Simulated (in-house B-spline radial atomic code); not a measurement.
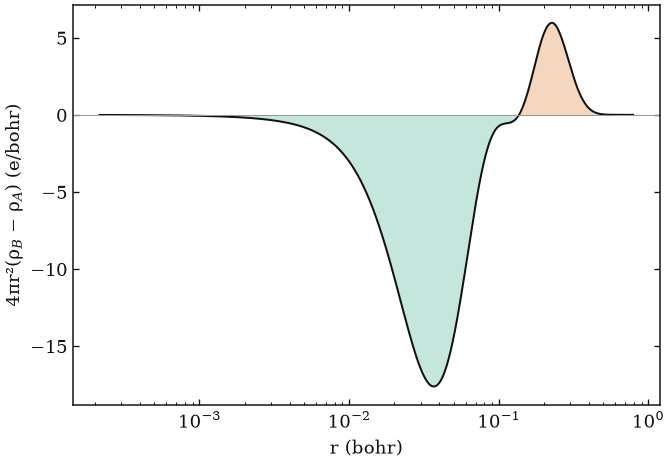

Np⁹⁰⁺ (Z = 93, 3 electrons) was computed in two configurations: [He] 2p1 (open shells shared over both j by 2j + 1); [He] 4d1 (open shells shared over both j by 2j + 1). The calculation used an in-house B-spline radial code at this level: Dirac-Hartree-Fock, average of configuration, Fermi nucleus, basis-set limit.

The plot shows the radial density of run B less that of run A; on the logarithmic r axis, areas aren't charges.

### Assign A and B and describe the change of the density.

A is [He] 2p1 (open shells shared over both j by 2j + 1); B is [He] 4d1 (open shells shared over both j by 2j + 1). B holds 0.84 electrons more than A where the difference is positive (most at r = 0.23 bohr) and 0.84 electrons fewer where it is negative (most at r = 0.037 bohr), with no net change. The energy of B less that of A is 23.33 keV.

Timing: of two timed runs behind this, the shorter took 0.13 s of wall time and the longer 0.17 s, on one thread (processor not recorded).
